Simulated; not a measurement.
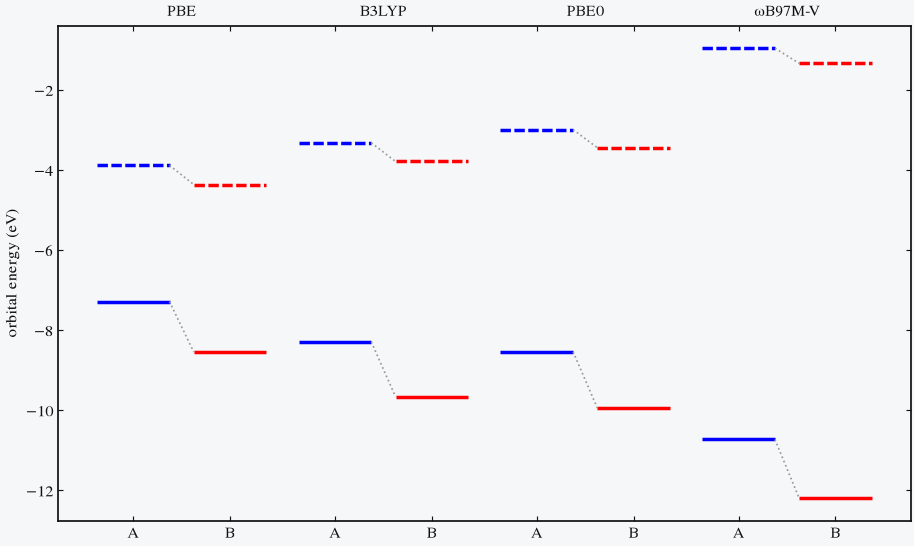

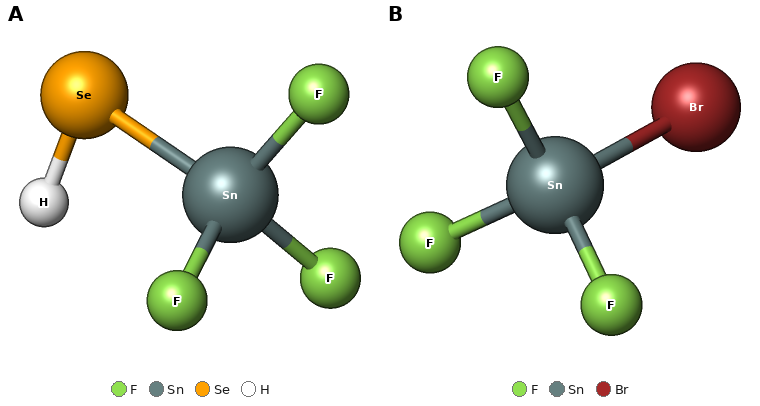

One change: A, SnHSeF₃ (SMILES [F][Sn]([F])([F])[SeH]), becomes B, SnBrF₃ (SMILES [F][Sn]([F])([F])[Br]). SeH on Sn is replaced by Br. HOMO (solid) and LUMO (dashed) computed in def2-TZVPP at PBE0-D4/def2-TZVP geometries, both minima by their frequencies, gas phase.

**What does the change do to HOMO and LUMO?**

PBE: the HOMO falls by 1.26 eV, the LUMO falls by 0.48 eV, and the separation goes from 3.40 to 4.18 eV. B3LYP: the HOMO falls by 1.37 eV, the LUMO falls by 0.47 eV, and the separation goes from 4.97 to 5.87 eV. PBE0: the HOMO falls by 1.40 eV, the LUMO falls by 0.45 eV, and the separation goes from 5.55 to 6.50 eV. ωB97M-V: the HOMO falls by 1.47 eV, the LUMO falls by 0.38 eV, and the separation goes from 9.77 to 10.86 eV.

**Do the functionals agree on the effect?**

They agree on the direction for both levels; the HOMO shift lies between −1.47 and −1.26 eV and the LUMO shift between −0.48 and −0.38 eV, while the separations themselves differ by up to 6.7 eV between functionals.

Note: core potentials past krypton; spin-orbit coupling is left out, and with Sn it can shift these values.
